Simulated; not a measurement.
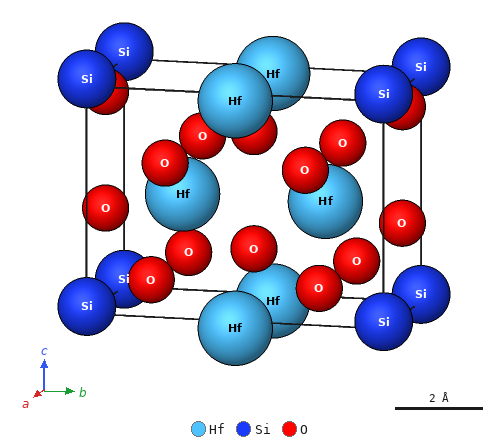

Spheres-only drawing of the structure, looking slightly off an axis. The lines enclose the conventional unit cell; boundary atoms appear with their images.

Hf₃SiO₈, space group Pmm2 (No. 25), a = 3.39 Å, b = 7.13 Å, c = 5.38 Å, α = 90.00°, β = 90.00°, γ = 90.00°.

All computed values are from difference of finished runs, DFT, PBE0, plane waves, PAW. Settings: an energy cutoff of 420 eV.

> What is the electronic character?

An insulator at this level, with a gap of 5.34 eV.

Its origin is a structure type filled with these elements by a generator (whether the compound takes this form wasn't checked). Earlier steps of the study may have refined or changed the cell and positions. It was run through an electronic-structure code as a DFT input.
